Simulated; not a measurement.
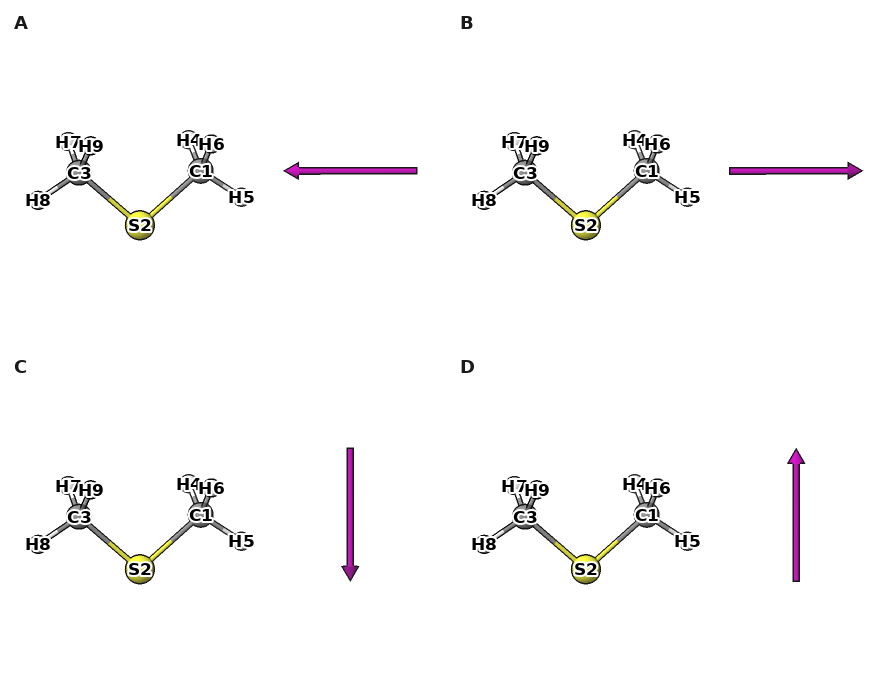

The same molecule four times, each with an arrow. The geometry was computed by an optimisation with PBE0-D4/def2-TZVP. No frequency run is at hand to confirm it as a minimum. Properties computed with RKS PBE0-D4/def2-TZVP.

### Which arrow points along the dipole moment, from the negative to the positive end?

D. The dipole moment is 1.59 D; it points from the side of S2 to the side of H4, H6, H7, H9 (the outermost atoms at the two ends).

Time and hardware: the PBE0-D4/def2-TZVP relaxation behind this (9 atoms in its input) took 12 s (wall time) on 2 threads of AMD EPYC 7R13. The host was shared, and the program was a development build.
